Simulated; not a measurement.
# SnS and SnTe side by side

SnS and SnTe in single layers of one structure, both from a PBE calculation by the program. They differ in one element alone, S and Te, which stand in one column of the periodic table. Each panel has its zero at its own valence-band top.

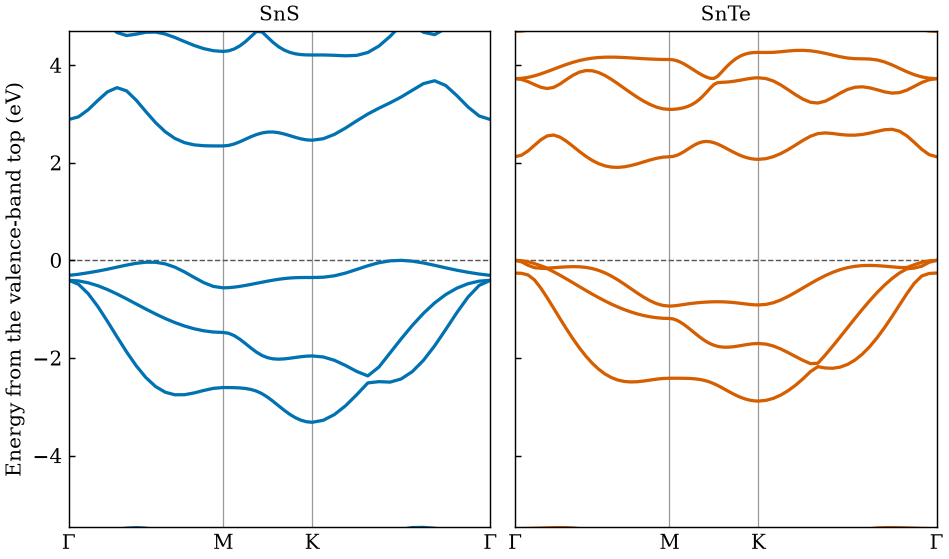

```
compound  a (Å)  gap on the path (eV)      kind                                     valence top                               conduction bottom
     SnS   3.72                  2.35  indirect  between K and Γ (about 50 % of the way from K)                                               M
    SnTe   4.18                  1.91  indirect                                               Γ  between M and Γ (about 33 % of the way from M)
```

From SnS to SnTe the gap falls, from 2.35 to 1.91 eV. Both gaps are indirect on this path. Spin–orbit coupling is left out, which matters most for the heaviest of them.

Run times and hardware (SCF, bands and DOS, 2 atoms, k-mesh 12×12×1, cutoff 420 eV), all on 2 threads of Arm Neoverse N1, shared host:

| level | formula | wall time |
| --- | --- | --- |
| PBE-D3(BJ) | SnS | 30 s |
| PBE | SnTe | 40 s |
